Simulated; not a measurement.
# A two-dimensional sheet of WSeS of the 1H type: a line through a two-coordinate scan, part 2 of 2

One line of a two-coordinate grid on a two-dimensional sheet of WSeS of the 1H type (3 atoms in the cell): lattice constant a of the sheet (both vectors scaled alike) is varied, at thickness: height of S2 above Se3, all heights scaled alike = 3.431 Å.

DFT PBE+D3(BJ), scalar-relativistic, plane waves, PAW.

## 6. Point (3.222 Å, 3.431 Å)

The input, input.yaml:

```yaml
crystal:
  lattice:
    - [3.222, 0.0, 0.0]
    - [-1.611, 2.790333851, 0.0]
    - [0.0, 0.0, 32.0]
  atoms:
    - { symbol: W, position: [0.0, 0.0, 0.5019759505] }
    - { symbol: S, position: [0.3333333333, 0.6666666667, 0.5526930488] }
    - { symbol: Se, position: [0.3333333333, 0.6666666667, 0.4454742988] }
  periodic: [true, true, false]
basis:
  ecutwfc: 420
kpoints:
  mp_grid: { grid: [12, 12, 1] }
hamiltonian:
  xc: pbe
  dispersion: d3bj
scf:
  occupations: { method: gaussian, width: 0.02 }
output:
  forces: true
  stress: true
  eigenvalues: true
```

Launch:

```
dft run input.yaml --threads 1 --pin off --max-ram 3072MiB --backend cpu --events-out ev --progress --plain --runs-dir out
```

Standard output:

```text
[... 37 lines left out ...]
SCF 1 converged in 9 iterations: F = -16758.856113 eV  dr2 = 2.70e-8
SCF converged after 9 iterations
Free energy (F): -16758.856113 eV
Harris-Foulkes:  -16758.856113 eV  (|F-HF|=6.69e-9)
Internal energy: -16758.856113 eV  (E = F + TS)
E sigma→0 (E₀):  -16758.856113 eV
Fermi energy:    -4.543628 eV
--- Per-component energies (eV) ---
  E_band       = -1136.838459
  E_kinetic    = 673.116852
  E_local      = -87212.224479  (includes V_loc(G=0)·N_el)
  E_nonlocal   = -566.430384
  E_hartree    = 43151.804645
  E_xc         = -467.469990
  E_vxc        = -423.400708  (∫ρ·V_xc dr)
  E_paw        = -11074.181819  (= ΣΔE_a)
  E_vpaw       = 88.496491  (= ΣTr[D̂ρ^β])
  E_aug_tail   = -0.000671  (compensation charges beyond the density's cutoff)
  E_ewald      = 38737.482481
  E_disp       = -0.952748  (pairwise vdW)
  E_smearing   = -0.000000  (= −TS)
  E_closure    = 0.000000  (closes the sum)
  Σ components = -16758.856113   (vs F -16758.856113, Δ=0.00e0)
--- Forces (eV/Å), atoms counted from 1 ---
  atom   1  W      0.00000000     0.00000000    -0.02599273
  atom   2  S      0.00000000    -0.00000000    -1.38890261
  atom   3  Se     0.00000000     0.00000000     1.41494932
  max |Σ_I F_I| component: 5.40e-5 eV/Å
--- 2D stress c σ (N/m, compression-positive) ---
       -2.932229       0.000000       0.000000
        0.000000      -2.932229       0.000000
        0.000000       0.000000       0.000000
  P = ½ c Tr σ = -2.9322 N/m
--- Band table (eV; the first three rows and the last of 19) ---
  k-point 0: bands = ["-79.3319", "-52.8265", "-52.8265", "-52.8031", "-52.8031", "-52.7953", "-43.5941", "-43.4147", "-43.4147", "-19.8888", "-18.6379", "-11.4859", "-7.8239", "-7.5430", "-7.5430", "-6.1932", "-6.1932", "-5.7474", "-2.4782", "-2.4782", "-2.2674", "-2.2674"]
  k-point 1: bands = ["-79.3310", "-52.8265", "-52.8262", "-52.8033", "-52.8032", "-52.7951", "-43.5907", "-43.4335", "-43.4191", "-19.7816", "-18.5807", "-11.3449", "-8.0646", "-7.7052", "-7.4678", "-6.3467", "-6.3416", "-5.7468", "-2.7870", "-2.5513", "-2.5181", "-2.1700"]
  k-point 2: bands = ["-79.3286", "-52.8266", "-52.8252", "-52.8037", "-52.8033", "-52.7946", "-43.5814", "-43.4848", "-43.4312", "-19.4735", "-18.4175", "-10.9546", "-8.6889", "-8.1594", "-7.3562", "-6.7406", "-6.5820", "-5.8821", "-3.3986", "-2.7394", "-2.6332", "-1.8194"]
  k-point 18: bands = ["-79.3167", "-52.8237", "-52.8232", "-52.8048", "-52.8046", "-52.7923", "-43.6185", "-43.5964", "-43.5367", "-17.5117", "-17.3856", "-10.5942", "-10.4312", "-9.5552", "-8.9581", "-8.6103", "-7.8320", "-5.2912", "-3.3095", "-2.6269", "-1.8315", "-0.3000"]
```

Wall time 14 s (1 thread of Intel Xeon Platinum 8375C at 2.90GHz (Ice Lake), shared host); peak memory 0.55 GiB.

Read from this run: gap on the mesh 1.50 eV; ionisation potential 5.67 eV (top face), 4.91 eV (bottom face); electron affinity 4.18 eV (top face), 3.41 eV (bottom face).

## 7. Point (3.264 Å, 3.431 Å)

Changes to input.yaml since step 6:

```diff
@@ -2,4 +2,4 @@
   lattice:
-    - [3.222, 0.0, 0.0]
-    - [-1.611, 2.790333851, 0.0]
+    - [3.264, 0.0, 0.0]
+    - [-1.632, 2.826706918, 0.0]
     - [0.0, 0.0, 32.0]
```

Launch:

```
dft run input.yaml --threads 1 --pin off --max-ram 3072MiB --backend cpu --events-out ev --progress --plain --runs-dir out
```

Standard output:

```text
Warning: RAYON_NUM_THREADS=1 ignored (pool sized by the plan → 1); use --threads N
Engine: dft, x86_64-unknown-linux-gnu
Pseudopotentials: kind: paw
Pseudopotential: W, paw, valence charge 14, recommended cutoff 420 eV (normal), W.paw
Pseudopotential: S, paw, valence charge 6, recommended cutoff 420 eV (normal), S.paw
Pseudopotential: Se, paw, valence charge 16, recommended cutoff 420 eV (normal), Se.paw
Functional definition: PBE
  parameter kappa = 0.804
  parameter beta = 0.06672455060314922
  exchange = pbe_x(kappa = kappa, mu = beta*pi^2/3)
  correlation = pbe_c(beta = beta)
Crystal: 3 atoms, lattice volume = 295.244 Å³
Basis set: ecut = 420 eV, 5879 PW (Γ), exchange–correlation on 48×48×432 points (8 copies of the dense FFT grid, shifted against one another)
Bands: 22, of which v1, the nominal top of the filled ones, is band 18 counted from 1 (17 counted from 0)
Symmetry: 6 space group operations
Space group: P3m1 (ITA 156), of the structure as read, at distance tolerance 6.7e-5 Å
k-points: 19 of 144 (time reversal used)
Non-local potential: W, projectors of the file, l = 0: 3, l = 1: 2, l = 2: 2, l = 3: 1
Non-local potential: S, projectors of the file, l = 0: 2, l = 1: 2, l = 2: 2
Non-local potential: Se, projectors of the file, l = 0: 2, l = 1: 2, l = 2: 3, l = 3: 1
PAW form: soft (Blöchl's): semilocal exchange-correlation on the pseudo side does not see the compensation charge
PAW one-centre angular grid: W, 590 points (default); XC on 64 Gauss nodes
PAW one-centre angular grid: S, 110 points (default); XC on 64 Gauss nodes
PAW one-centre angular grid: Se, 590 points (default); XC on 64 Gauss nodes
Initial density: superposition of atomic densities (neutral atoms: chi_scale 0, normalization atom), corrected by the library's trained network
Initial wavefunctions: pseudopotential atomic-orbital guess
Functional: x = pbe(κ = 0.804, μ = 0.2195149727645171), c = pbe(β = 0.06672455060314922)
SCF iter   1: F=—  HF=-16758.799668 eV  |F-HF|=—  |Δ(HF+E_count)|=         —  Δρ=2.76e-3  dr2=1.66e-1  ethr=1.77e-3  ⟨swp⟩=14.2  Hψ=3316  notcnv=0
preconditioner: auto → Resta (q_TF=auto, 1.921 Å⁻¹)  ε∞=2.3  [insulator: Δε(μ)=1.499 eV  Ē_g=8.025 eV  σ=0.020 eV  W_gap=1.00  n_scr=18 (ndim 8)  ℏωp=9.2 eV  f_vac=0.773  D(μ)=0.00/eV (n_scr^D=0)  ε∞_Penn≈2.3  vacuum switching on, ρ_ref=4.7e-3 e/Å³]
SCF iter   2: F=—  HF=-16758.839304 eV  |F-HF|=—  |Δ(HF+E_count)|=   3.96e-2  Δρ=4.06e-3  dr2=5.71e-1  ethr=4.62e-4  ⟨swp⟩=4.3  Hψ=941  notcnv=0  recentre
SCF iter   3: F=—  HF=-16758.792141 eV  |F-HF|=—  |Δ(HF+E_count)|=   4.72e-2  Δρ=1.39e-3  dr2=5.57e-3  ethr=4.62e-4  ⟨swp⟩=3.4  Hψ=710  notcnv=0
SCF iter   4: F=—  HF=-16758.796200 eV  |F-HF|=—  |Δ(HF+E_count)|=   4.06e-3  Δρ=6.79e-4  dr2=4.06e-3  ethr=1.55e-5  ⟨swp⟩=3.6  Hψ=1070  notcnv=0
SCF iter   5: F=—  HF=-16758.795808 eV  |F-HF|=—  |Δ(HF+E_count)|=   3.92e-4  Δρ=1.75e-4  dr2=2.92e-4  ethr=1.13e-5  ⟨swp⟩=2.6  Hψ=625  notcnv=0
SCF iter   6: F=—  HF=-16758.795759 eV  |F-HF|=—  |Δ(HF+E_count)|=   4.95e-5  Δρ=9.61e-5  dr2=2.23e-5  ethr=8.10e-7  ⟨swp⟩=3.6  Hψ=847  notcnv=0
SCF iter   7: F=—  HF=-16758.795727 eV  |F-HF|=—  |Δ(HF+E_count)|=   3.19e-5  Δρ=1.61e-5  dr2=2.25e-6  ethr=6.19e-8  ⟨swp⟩=3.0  Hψ=909  notcnv=0
SCF iter   8: F=—  HF=-16758.795725 eV  |F-HF|=—  |Δ(HF+E_count)|=   1.57e-6  Δρ=5.91e-6  dr2=2.04e-7  ethr=6.25e-9  ⟨swp⟩=3.3  Hψ=945  notcnv=0
SCF iter   9: F=-16758.795725 eV  HF=-16758.795725 eV  |F-HF|=2.61e-8  |Δ(HF+E_count)|=   2.15e-7  Δρ=1.69e-6  dr2=1.62e-8  ethr=2.78e-10  ⟨swp⟩=10.9  Hψ=2385  notcnv=0
SCF 1 converged in 9 iterations: F = -16758.795725 eV  dr2 = 1.62e-8
SCF converged after 9 iterations
Free energy (F): -16758.795725 eV
Harris-Foulkes:  -16758.795725 eV  (|F-HF|=2.61e-8)
Internal energy: -16758.795725 eV  (E = F + TS)
E sigma→0 (E₀):  -16758.795725 eV
Fermi energy:    -4.564408 eV
--- Per-component energies (eV) ---
  E_band       = -1137.239102
  E_kinetic    = 671.097426
  E_local      = -85103.532347  (includes V_loc(G=0)·N_el)
  E_nonlocal   = -566.418693
  E_hartree    = 42097.731579
  E_xc         = -466.649670
  E_vxc        = -422.308475  (∫ρ·V_xc dr)
  E_paw        = -11074.155066  (= ΣΔE_a)
  E_vpaw       = 88.464515  (= ΣTr[D̂ρ^β])
  E_aug_tail   = -0.000657  (compensation charges beyond the density's cutoff)
  E_ewald      = 37684.058998
  E_disp       = -0.927297  (pairwise vdW)
  E_smearing   = -0.000000  (= −TS)
  E_closure    = -0.000000  (closes the sum)
  Σ components = -16758.795725   (vs F -16758.795725, Δ=0.00e0)
--- Forces (eV/Å), atoms counted from 1 ---
  atom   1  W      0.00000000    -0.00000000    -0.02258304
  atom   2  S     -0.00000000    -0.00000000    -1.59453331
  atom   3  Se     0.00000000     0.00000000     1.61715607
  max |Σ_I F_I| component: 3.97e-5 eV/Å
--- 2D stress c σ (N/m, compression-positive) ---
       -5.215343       0.000000       0.000000
        0.000000      -5.215343       0.000000
        0.000000       0.000000       0.000000
  P = ½ c Tr σ = -5.2153 N/m
--- Band table (eV; the first three rows and the last of 19) ---
  k-point 0: bands = ["-79.4311", "-52.8484", "-52.8484", "-52.8252", "-52.8252", "-52.8171", "-43.6629", "-43.5194", "-43.5194", "-19.7518", "-18.5389", "-11.3650", "-7.7363", "-7.5911", "-7.5911", "-6.2909", "-6.2909", "-5.6786", "-2.6173", "-2.6173", "-2.4363", "-2.4363"]
  k-point 1: bands = ["-79.4303", "-52.8484", "-52.8481", "-52.8253", "-52.8252", "-52.8169", "-43.6600", "-43.5356", "-43.5232", "-19.6504", "-18.4853", "-11.2306", "-8.0313", "-7.6943", "-7.5213", "-6.4315", "-6.4226", "-5.6930", "-2.9051", "-2.6955", "-2.6573", "-2.3370"]
  k-point 2: bands = ["-79.4283", "-52.8484", "-52.8473", "-52.8256", "-52.8253", "-52.8165", "-43.6521", "-43.5798", "-43.5337", "-19.3596", "-18.3324", "-10.8579", "-8.6771", "-8.1171", "-7.4170", "-6.7716", "-6.6630", "-5.8484", "-3.4562", "-2.8685", "-2.7617", "-1.9909"]
  k-point 18: bands = ["-79.4186", "-52.8460", "-52.8456", "-52.8266", "-52.8264", "-52.8145", "-43.6956", "-43.6763", "-43.6140", "-17.5324", "-17.3860", "-10.4760", "-10.3453", "-9.4750", "-8.9550", "-8.5522", "-7.7934", "-5.3173", "-3.4851", "-2.6412", "-1.9656", "-0.5503"]
```

Wall time 12 s (1 thread of Intel Xeon Platinum 8375C at 2.90GHz (Ice Lake), shared host); peak memory 0.55 GiB.

This gives gap on the mesh 1.51 eV; ionisation potential 5.70 eV (top face), 4.94 eV (bottom face); electron affinity 4.19 eV (top face), 3.43 eV (bottom face).

## 8. Grid point (3.307 Å, 3.431 Å)

Changes to input.yaml since step 7:

```diff
@@ -2,4 +2,4 @@
   lattice:
-    - [3.264, 0.0, 0.0]
-    - [-1.632, 2.826706918, 0.0]
+    - [3.307, 0.0, 0.0]
+    - [-1.6535, 2.8639460103, 0.0]
     - [0.0, 0.0, 32.0]
```

Launch:

```
dft run input.yaml --threads 1 --pin off --max-ram 3072MiB --backend cpu --events-out ev --progress --plain --runs-dir out
```

Standard output:

```text
[... 37 lines left out ...]
SCF 1 converged in 9 iterations: F = -16758.700108 eV  dr2 = 1.15e-8
SCF converged after 9 iterations
Free energy (F): -16758.700108 eV
Harris-Foulkes:  -16758.700108 eV  (|F-HF|=5.80e-8)
Internal energy: -16758.700108 eV  (E = F + TS)
E sigma→0 (E₀):  -16758.700108 eV
Fermi energy:    -4.589733 eV
--- Per-component energies (eV) ---
  E_band       = -1137.656478
  E_kinetic    = 669.161764
  E_local      = -83028.622474  (includes V_loc(G=0)·N_el)
  E_nonlocal   = -566.389100
  E_hartree    = 41060.509399
  E_xc         = -465.844506
  E_vxc        = -421.235655  (∫ρ·V_xc dr)
  E_paw        = -11074.136376  (= ΣΔE_a)
  E_vpaw       = 88.425133  (= ΣTr[D̂ρ^β])
  E_aug_tail   = -0.000644  (compensation charges beyond the density's cutoff)
  E_ewald      = 36647.524044
  E_disp       = -0.902214  (pairwise vdW)
  E_smearing   = -0.000000  (= −TS)
  E_closure    = 0.000000  (closes the sum)
  Σ components = -16758.700108   (vs F -16758.700108, Δ=0.00e0)
--- Forces (eV/Å), atoms counted from 1 ---
  atom   1  W      0.00000000     0.00000000    -0.02081962
  atom   2  S     -0.00000000     0.00000000    -1.78373289
  atom   3  Se     0.00000000    -0.00000000     1.80456704
  max |Σ_I F_I| component: 1.45e-5 eV/Å
--- 2D stress c σ (N/m, compression-positive) ---
       -7.253005       0.000000       0.000000
        0.000000      -7.253005       0.000000
        0.000000       0.000000       0.000000
  P = ½ c Tr σ = -7.2530 N/m
--- Band table (eV; the first three rows and the last of 19) ---
  k-point 0: bands = ["-79.5290", "-52.8717", "-52.8717", "-52.8485", "-52.8485", "-52.8401", "-43.7326", "-43.6218", "-43.6218", "-19.6200", "-18.4443", "-11.2460", "-7.6510", "-7.6373", "-7.6373", "-6.3840", "-6.3840", "-5.6173", "-2.7528", "-2.7528", "-2.5992", "-2.5992"]
  k-point 1: bands = ["-79.5284", "-52.8717", "-52.8715", "-52.8486", "-52.8485", "-52.8400", "-43.7301", "-43.6357", "-43.6251", "-19.5243", "-18.3941", "-11.1179", "-8.0182", "-7.6649", "-7.5724", "-6.5173", "-6.4954", "-5.6443", "-3.0201", "-2.8349", "-2.7929", "-2.4989"]
  k-point 2: bands = ["-79.5268", "-52.8717", "-52.8707", "-52.8489", "-52.8486", "-52.8396", "-43.7234", "-43.6737", "-43.6342", "-19.2505", "-18.2513", "-10.7625", "-8.6698", "-8.0729", "-7.4742", "-6.7984", "-6.7407", "-5.8190", "-3.5140", "-2.9949", "-2.8875", "-2.1582"]
  k-point 18: bands = ["-79.5188", "-52.8697", "-52.8693", "-52.8497", "-52.8495", "-52.8380", "-43.7736", "-43.7568", "-43.6910", "-17.5545", "-17.3826", "-10.3603", "-10.2627", "-9.3964", "-8.9492", "-8.4963", "-7.7538", "-5.3470", "-3.6557", "-2.6619", "-2.1053", "-0.7980"]
```

Wall time 13 s (1 thread of Intel Xeon Platinum 8375C at 2.90GHz (Ice Lake), shared host); peak memory 0.56 GiB.

From the log: gap on the mesh 1.51 eV; ionisation potential 5.72 eV (top face), 4.97 eV (bottom face); electron affinity 4.21 eV (top face), 3.46 eV (bottom face).

## 9. Grid point (3.350 Å, 3.431 Å)

Changes to input.yaml since step 8:

```diff
@@ -2,4 +2,4 @@
   lattice:
-    - [3.307, 0.0, 0.0]
-    - [-1.6535, 2.8639460103, 0.0]
+    - [3.35, 0.0, 0.0]
+    - [-1.675, 2.9011851027, 0.0]
     - [0.0, 0.0, 32.0]
```

Launch:

```
dft run input.yaml --threads 1 --pin off --max-ram 3072MiB --backend cpu --events-out ev --progress --plain --runs-dir out
```

Standard output:

```text
[... 37 lines left out ...]
SCF 1 converged in 9 iterations: F = -16758.573854 eV  dr2 = 1.49e-8
SCF converged after 9 iterations
Free energy (F): -16758.573854 eV
Harris-Foulkes:  -16758.573854 eV  (|F-HF|=2.97e-8)
Internal energy: -16758.573854 eV  (E = F + TS)
E sigma→0 (E₀):  -16758.573854 eV
Fermi energy:    -4.618766 eV
--- Per-component energies (eV) ---
  E_band       = -1138.070901
  E_kinetic    = 667.351178
  E_local      = -81034.341704  (includes V_loc(G=0)·N_el)
  E_nonlocal   = -566.342843
  E_hartree    = 40063.550940
  E_xc         = -465.072865
  E_vxc        = -420.206750  (∫ρ·V_xc dr)
  E_paw        = -11074.126256  (= ΣΔE_a)
  E_vpaw       = 88.378462  (= ΣTr[D̂ρ^β])
  E_aug_tail   = -0.000644  (compensation charges beyond the density's cutoff)
  E_ewald      = 35651.286401
  E_disp       = -0.878060  (pairwise vdW)
  E_smearing   = -0.000000  (= −TS)
  E_closure    = -0.000000  (closes the sum)
  Σ components = -16758.573854   (vs F -16758.573854, Δ=0.00e0)
--- Forces (eV/Å), atoms counted from 1 ---
  atom   1  W      0.00000000    -0.00000000    -0.02050013
  atom   2  S     -0.00000000    -0.00000000    -1.95265287
  atom   3  Se     0.00000000     0.00000000     1.97316060
  max |Σ_I F_I| component: 7.60e-6 eV/Å
--- 2D stress c σ (N/m, compression-positive) ---
       -9.020502      -0.000000      -0.000000
        0.000000      -9.020502       0.000000
        0.000000       0.000000       0.000000
  P = ½ c Tr σ = -9.0205 N/m
--- Band table (eV; the first three rows and the last of 19) ---
  k-point 0: bands = ["-79.6233", "-52.8955", "-52.8955", "-52.8721", "-52.8721", "-52.8635", "-43.8012", "-43.7193", "-43.7193", "-19.4960", "-18.3561", "-11.1316", "-7.6802", "-7.6802", "-7.5698", "-6.4706", "-6.4706", "-5.5648", "-2.8819", "-2.8819", "-2.7527", "-2.7527"]
  k-point 1: bands = ["-79.6228", "-52.8955", "-52.8953", "-52.8722", "-52.8722", "-52.8634", "-43.7991", "-43.7313", "-43.7222", "-19.4059", "-18.3091", "-11.0095", "-8.0204", "-7.6228", "-7.6197", "-6.5971", "-6.5622", "-5.6026", "-3.1296", "-2.9665", "-2.9220", "-2.6520"]
  k-point 2: bands = ["-79.6214", "-52.8955", "-52.8946", "-52.8725", "-52.8722", "-52.8631", "-43.7934", "-43.7640", "-43.7300", "-19.1483", "-18.1758", "-10.6705", "-8.6652", "-8.0295", "-7.5266", "-6.8198", "-6.8131", "-5.7944", "-3.5712", "-3.1156", "-3.0074", "-2.3176"]
  k-point 18: bands = ["-79.6150", "-52.8937", "-52.8934", "-52.8732", "-52.8730", "-52.8617", "-43.8502", "-43.8355", "-43.7659", "-17.5758", "-17.3771", "-10.2495", "-10.1848", "-9.3210", "-8.9409", "-8.4434", "-7.7143", "-5.3793", "-3.8168", "-2.6882", "-2.2465", "-1.0369"]
```

It took 13 s on 1 thread of Intel Xeon Platinum 8375C at 2.90GHz (Ice Lake), shared host; peak memory 0.56 GiB.

From the log: gap on the mesh 1.52 eV; ionisation potential 5.75 eV (top face), 5.01 eV (bottom face); electron affinity 4.23 eV (top face), 3.49 eV (bottom face).

## 10. The line in numbers

This closing draws on all 2 parts.

```
lattice constant a of the sheet (both vectors scaled alike) (Å)  step  energy (meV/atom)  slope (meV/atom per Å)  band gap on the k-mesh (eV)
                                                          3.093     3                 28                    −701                        1.451
                                                          3.136     4                  6                    −316                        1.468
                                                          3.179     5                  0                      30                        1.482
                                                          3.222     6                  8                     340                        1.495
                                                          3.264     7                 28                     613                        1.506
                                                          3.307     8                 60                     864                        1.515
                                                          3.350     9                102                    1089                        1.521
```

Energies count from the lowest point of the line. Slopes come from the forces (and the stress, where the cell changes), not from differences of energies.

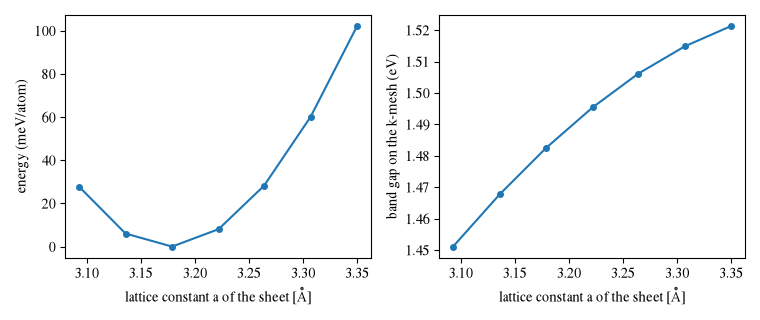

Energy and band gap on the k-mesh along the line.

In words: The lowest point of the line is at 3.179 Å. A fit to energies and slopes at the lowest point and its two neighbours puts the minimum at 3.1751 Å, with a curvature of about 7700 meV/atom per Å². The highest point computed, at 3.350 Å, lies 102 meV/atom above the lowest. This is one cut through a surface in two coordinates; the map's lowest point lies off it. These runs have no spin-orbit coupling; with W it would split and shift bands.

The gaps are Kohn-Sham values of a semilocal functional, not quasiparticle or optical gaps. Such gaps usually fall short of the measured ones.
